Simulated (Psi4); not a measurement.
# Geometry relaxation of GeH (part 1 of 2)

GeH, multiplicity 2, computed with BP86/def2-SVP, UKS (Psi4 1.11).

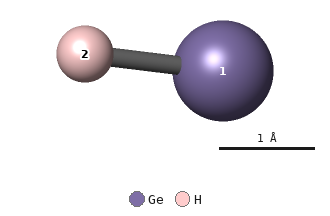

The starting structure (ball-and-stick view, seen at an oblique angle; atoms are numbered from 1 in the order of the input). Sticks mark near contacts. Bond lengths as drawn: Ge–H 1.59 Å.

**Summary**

| quantity | value |
| --- | --- |
| outcome | converged |
| total energy | −2077.531904 hartree |
| basis functions | 37 |
| ⟨S²⟩ | 0.752 |
| dipole moment | 0.11 D |
| hardware | 1 thread of AMD EPYC (Zen 5), 32 GiB of memory available, shared host |
| wall time | 3.3 s |
| peak memory | 0.27 GiB |

**Input file (input.in)**
```
memory 1.6 GB

molecule m {
  0 2
  Ge    -1.07733286     0.76552805    -0.49832078
  H     -0.40232269    -2.17072840    -0.46354982
  units bohr
  symmetry c1
}

set globals {
  basis        def2-SVP
  reference    uks
  geom_maxiter 50
}

result, w = optimize('bp86', return_wfn=True)
print_variables()
```

Launch command:
```bash
psi4 -n 1 input.in input.out
```

**Log**
```
Psi4 1.11 release

gradient() will perform analytic gradient computation.

   => Loading Basis Set <=

    Name: DEF2-SVP
    Role: ORBITAL
    Keyword: BASIS

         ---------------------------------------------------------
                                   SCF
                              UKS Reference
                        1 Threads,   1525 MiB Core
         ---------------------------------------------------------

  ==> Geometry <==

    Molecular point group: c1
    Full point group: C_inf_v

    Geometry (in Bohr), charge = 0, multiplicity = 2:

       Center              X                  Y                   Z               Mass
    ------------   -----------------  -----------------  -----------------  -----------------
         GE           0.000000000000    -0.000000000000     0.040526680628    73.921177761000
         H           -0.000000000000     0.000000000000    -2.972519898738     1.007825032230

  Running in c1 symmetry.

  Rotational constants: A = ************  B =      6.66927  C =      6.66927 [cm^-1]
  Rotational constants: A = ************  B = 199939.76464  C = 199939.76464 [MHz]
  Nuclear repulsion =   10.620479689608064

  Charge       = 0
  Multiplicity = 2
  Electrons    = 33
  Nalpha       = 17
  Nbeta        = 16

  ==> Algorithm <==

  SCF Algorithm Type is DF.
  DIIS enabled.
  MOM disabled.
  Fractional occupation disabled.
  Guess Type is SAD.
  Energy threshold   = 1.00e-08
  Density threshold  = 1.00e-08
  Integral threshold = 1.00e-12

  ==> Primary Basis <==

  Basis Set: DEF2-SVP
    Blend: DEF2-SVP
    Number of shells: 15
    Number of basis functions: 37
    Number of Cartesian functions: 40
    Spherical Harmonics?: true
    Max angular momentum: 2

  ==> DFT Potential <==

   => LibXC <=

    Version 7.1.2

   => Composite Functional: BP86 <=

    BP86 GGA Exchange-Correlation Functional

    Deriv               =              1
    GGA                 =           TRUE
    Meta                =          FALSE

    Exchange Hybrid     =          FALSE
    MP2 Hybrid          =          FALSE

   => Exchange Functionals <=

    1.0000     XC_GGA_X_B88

   => Correlation Functionals <=

    1.0000     XC_GGA_C_P86

   => LibXC Density Thresholds  <==

    XC_GGA_C_P86:  1.00E-15
    XC_GGA_X_B88:  1.00E-15

   => Molecular Quadrature <=

    Radial Scheme          =       TREUTLER
    Pruning Scheme         =           NONE
    Nuclear Scheme         =       TREUTLER

    Blocking Scheme        =         OCTREE
    BS radius alpha        =              1
    Pruning alpha          =              1
    Radial Points          =             75
    Spherical Points       =            302
    Total Points           =          42842
    Total Blocks           =            391
    Max Points             =            256
    Max Functions          =             37
    Weights Tolerance      =       1.00E-15

   => Loading Basis Set <=

    Name: (DEF2-SVP AUX)
    Role: JKFIT
    Keyword: DF_BASIS_SCF

  ==> Integral Setup <==

  DFHelper Memory: AOs need 0.004 GiB; user supplied 1.078 GiB.
  SCF_SUBTYPE=INCORE selected. In-core MEM_DF algorithm will be used.
  Using in-core AOs.

  ==> MemDFJK: Density-Fitted J/K Matrices <==

    J tasked:                   Yes
    K tasked:                    No
    wK tasked:                   No
    Memory [MiB]:              1103
    Algorithm:                 Core
    Schwarz Cutoff:           1E-12
    Mask sparsity (%):       0.0000
    Fitting Condition:        1E-10

   => Auxiliary Basis Set <=

  Basis Set: (DEF2-SVP AUX)
    Blend: DEF2-UNIVERSAL-JKFIT
    Number of shells: 66
    Number of basis functions: 284
    Number of Cartesian functions: 391
    Spherical Harmonics?: true
    Max angular momentum: 5

  Cached 100.0% of DFT collocation blocks in 0.040 [GiB].

  Minimum eigenvalue in the overlap matrix is 4.2311587228E-02.
  Reciprocal condition number of the overlap matrix is 1.3476402333E-02.
    Using symmetric orthogonalization.

  ==> Pre-Iterations <==

  SCF Guess: Superposition of Atomic Densities via on-the-fly atomic UHF (no occupation information).

   -------------------------
    Irrep   Nso     Nmo
   -------------------------
     A         37      37
   -------------------------
    Total      37      37
   -------------------------

  ==> Iterations <==

                           Total Energy        Delta E     RMS |[F,P]|

   @DF-UKS iter SAD: -2074.19817358178898   -2.07420e+03   0.00000e+00
   @DF-UKS iter   1: -2076.26078820737212   -2.06261e+00   6.34071e-02 DIIS/ADIIS
   @DF-UKS iter   2: -2073.07762657733429    3.18316e+00   1.43758e-01 ADIIS
   @DF-UKS iter   3: -2077.40496803184305   -4.32734e+00   2.29272e-02 DIIS/ADIIS
   @DF-UKS iter   4: -2077.52379330940403   -1.18825e-01   5.14604e-03 DIIS/ADIIS
   @DF-UKS iter   5: -2077.53129225189286   -7.49894e-03   8.30953e-04 DIIS/ADIIS
   @DF-UKS iter   6: -2077.53171307625826   -4.20824e-04   2.90174e-05 DIIS
   @DF-UKS iter   7: -2077.53171403967553   -9.63417e-07   3.93342e-06 DIIS
   @DF-UKS iter   8: -2077.53171405468538   -1.50098e-08   7.30373e-07 DIIS
   @DF-UKS iter   9: -2077.53171405548028   -7.94898e-10   1.70584e-07 DIIS
   @DF-UKS iter  10: -2077.53171405555531   -7.50333e-11   3.74903e-08 DIIS
   @DF-UKS iter  11: -2077.53171405556668   -1.13687e-11   3.26096e-08 DIIS
   @DF-UKS iter  12: -2077.53171405557759   -1.09139e-11   3.25486e-08 DIIS
   @DF-UKS iter  13: -2077.53171405560488   -2.72848e-11   3.25091e-08 DIIS
   @DF-UKS iter  14: -2077.53171405569219   -8.73115e-11   3.22779e-08 DIIS
   @DF-UKS iter  15: -2077.53171405855801   -2.86582e-09   1.16263e-07 DIIS
   @DF-UKS iter  16: -2077.53171405827061    2.87400e-10   9.04572e-08 DIIS
   @DF-UKS iter  17: -2077.53171405947251   -1.20190e-09   2.96327e-07 DIIS
   @DF-UKS iter  18: -2077.53171405742432    2.04818e-09   1.14665e-06 DIIS
   @DF-UKS iter  19: -2077.53171405948115   -2.05682e-09   1.73504e-07 DIIS
   @DF-UKS iter  20: -2077.53171405957846   -9.73159e-11   5.48260e-07 DIIS
   @DF-UKS iter  21: -2077.53171405983221   -2.53749e-10   2.52855e-07 DIIS
   @DF-UKS iter  22: -2077.53171406001002   -1.77806e-10   6.73334e-08 DIIS
   @DF-UKS iter  23: -2077.53171406007141   -6.13909e-11   1.80766e-08 DIIS
   @DF-UKS iter  24: -2077.53171406007323   -1.81899e-12   1.30058e-08 DIIS
   @DF-UKS iter  25: -2077.53171406007277    4.54747e-13   1.67997e-09 DIIS
  Energy and wave function converged.

  ==> Post-Iterations <==

   Electrons on quadrature grid:
      Nalpha   =   16.9999992476 ; deviation = -7.524e-07
      Nbeta    =   15.9999992470 ; deviation = -7.530e-07
      Ntotal   =   32.9999984946 ; deviation = -1.505e-06

   @Spin Contamination Metric:   2.110262937E-03
   @S^2 Expected:                7.500000000E-01
   @S^2 Observed:                7.521102629E-01
   @S   Expected:                5.000000000E-01
   @S   Observed:                5.000000000E-01

    Orbital Energies [Eh]
    ---------------------

    Alpha Occupied:

       1A   -397.156682     2A    -49.186383     3A    -43.814984
       4A    -43.812080     5A    -43.810702     6A     -5.985688
       7A     -4.212142     8A     -4.200958     9A     -4.197513
      10A     -1.115304    11A     -1.113345    12A     -1.110260
      13A     -1.103031    14A     -1.102136    15A     -0.459695
      16A     -0.247114    17A     -0.158916

    Alpha Virtual:

      18A     -0.153038    19A      0.025044    20A      0.114453
      21A      0.274820    22A      0.300427    23A      0.306547
      24A      0.332141    25A      0.333712    26A      0.334994
      27A      0.340723    28A      0.451190    29A      0.678241
      30A      1.479296    31A      1.481324    32A      1.782740
      33A      2.242583    34A      2.244614    35A      2.266025
      36A      2.271590    37A      2.456736

    Beta Occupied:

       1A   -397.155695     2A    -49.186151     3A    -43.814759
       4A    -43.810482     5A    -43.810435     6A     -5.984552
       7A     -4.211670     8A     -4.197866     9A     -4.196992
      10A     -1.113821    11A     -1.109823    12A     -1.109533
      13A     -1.099408    14A     -1.098387    15A     -0.439387
      16A     -0.238866

    Beta Virtual:

      17A     -0.139820    18A     -0.106740    19A      0.034271
      20A      0.135101    21A      0.280954    22A      0.315968
      23A      0.337456    24A      0.341974    25A      0.368430
      26A      0.377466    27A      0.377592    28A      0.460345
      29A      0.689311    30A      1.477385    31A      1.485290
      32A      1.786112    33A      2.262263    34A      2.262645
      35A      2.269526    36A      2.290713    37A      2.463938

    Final Occupation by Irrep:
              A
    DOCC [    16 ]
    SOCC [     1 ]
    NA   [    17 ]
    NB   [    16 ]

  @DF-UKS Final Energy: -2077.53171406007277

   => Energetics <=

    Nuclear Repulsion Energy =             10.6204796896080644
    One-Electron Energy =               -2915.1393080756370182
    Two-Electron Energy =                 906.5762849017656890
    DFT Exchange-Correlation Energy =     -79.5891705758095895
    Empirical Dispersion Energy =           0.0000000000000000
    VV10 Nonlocal Energy =                  0.0000000000000000
    Total Energy =                      -2077.5317140600727726

  UHF NO Occupations:
  HONO-2 :   15  A 1.9998321
  HONO-1 :   16  A 1.9991372
  HONO-0 :   17  A 1.0000000
  LUNO+0 :   18  A 0.0008628
  LUNO+1 :   19  A 0.0001679
  LUNO+2 :   20  A 0.0000111
  LUNO+3 :   21  A 0.0000097

Computation Completed

Properties will be evaluated at   0.000000,   0.000000,   0.000000 [a0]

Properties computed using the SCF density matrix

 Multipole Moments:

 ------------------------------------------------------------------------------------
     Multipole            Electronic (a.u.)      Nuclear  (a.u.)        Total (a.u.)
 ------------------------------------------------------------------------------------

 L = 1.  Multiply by 2.5417464519 to convert [e a0] to [Debye]
 Dipole X            :         -0.0000000           -0.0000000           -0.0000000
 Dipole Y            :          0.0000000            0.0000000            0.0000000
 Dipole Z            :          1.6852568           -1.6756661            0.0095906
 Magnitude           :                                                    0.0095906

 ------------------------------------------------------------------------------------

	total time  =          2 seconds =       0.03 minutes

         ------------------------------------------------------------
                                   SCF GRAD
         ------------------------------------------------------------

  ==> Geometry <==

    Molecular point group: c1
    Full point group: C_inf_v

    Geometry (in Bohr), charge = 0, multiplicity = 2:

       Center              X                  Y                   Z               Mass
    ------------   -----------------  -----------------  -----------------  -----------------
         GE           0.000000000000    -0.000000000000     0.040526680628    73.921177761000
         H           -0.000000000000     0.000000000000    -2.972519898738     1.007825032230

  Nuclear repulsion =   10.620479689608064

  ==> Basis Set <==

  Basis Set: DEF2-SVP
    Blend: DEF2-SVP
    Number of shells: 15
    Number of basis functions: 37
    Number of Cartesian functions: 40
    Spherical Harmonics?: true
    Max angular momentum: 2

  ==> DFJKGrad: Density-Fitted SCF Gradients <==

    Gradient:                    1
    J tasked:                  Yes
    K tasked:                   No
    wK tasked:                  No
    Integrals threads:           1
    Memory [MiB]:             1144
    Schwarz Cutoff:          1E-12
    Fitting Condition:       1E-10

   => Auxiliary Basis Set <=

  Basis Set: (DEF2-SVP AUX)
    Blend: DEF2-UNIVERSAL-JKFIT
    Number of shells: 66
    Number of basis functions: 284
    Number of Cartesian functions: 391
    Spherical Harmonics?: true
    Max angular momentum: 5

  ==> DFT Potential <==

   => LibXC <=

    Version 7.1.2

   => Composite Functional: BP86 <=

    BP86 GGA Exchange-Correlation Functional

    Deriv               =              1
    GGA                 =           TRUE
    Meta                =          FALSE

    Exchange Hybrid     =          FALSE
    MP2 Hybrid          =          FALSE

   => Exchange Functionals <=

    1.0000     XC_GGA_X_B88

   => Correlation Functionals <=

    1.0000     XC_GGA_C_P86

   => LibXC Density Thresholds  <==

    XC_GGA_C_P86:  1.00E-15
    XC_GGA_X_B88:  1.00E-15

   => Molecular Quadrature <=

    Radial Scheme          =       TREUTLER
    Pruning Scheme         =           NONE
    Nuclear Scheme         =       TREUTLER

    Blocking Scheme        =         OCTREE
    BS radius alpha        =              1
    Pruning alpha          =              1
    Radial Points          =             75
    Spherical Points       =            302
    Total Points           =          42842
    Total Blocks           =            391
    Max Points             =            256
    Max Functions          =             37
    Weights Tolerance      =       1.00E-15

  -Total Gradient:
     Atom            X                  Y                   Z
    ------   -----------------  -----------------  -----------------
       1       -0.000000000067     0.000000000028    -0.007190813546
       2        0.000000000063    -0.000000000028     0.007174583869

	total time  =          0 seconds =       0.00 minutes

    			-----------------------------------------

    			 OPTKING 3.0: for geometry optimizations

    			        with contributions from

    			-----------------------------------------

	                            ===> Fragment 1 <==

	 Z (Atomic Numbers)          Masses                          Geom
	      32.000000            73.921178          0.00000000 -0.00000000  0.04052668
	       1.000000             1.007825         -0.00000000  0.00000000 -2.97251990

	 - Coordinate -           - BOHR/RAD -       - ANG/DEG -
	 R(1,2)           =         3.013047           1.594436

	        --- Internal Coordinate Step in ANG or DEG, aJ/ANG or AJ/DEG ---
	-------------------------------------------------------------------------------
	           Coordinate      Previous         Force          Change          New
	           ----------      --------        ------          ------        ------
	               R(1,2)       1.59444        0.05918        0.02848       1.62291
	-------------------------------------------------------------------------------

	                                 ==> Convergence Check <==

	Measures of convergence in internal coordinates in au.

	Criteria marked as inactive (o), active & met (*), and active & unmet ( ).
```
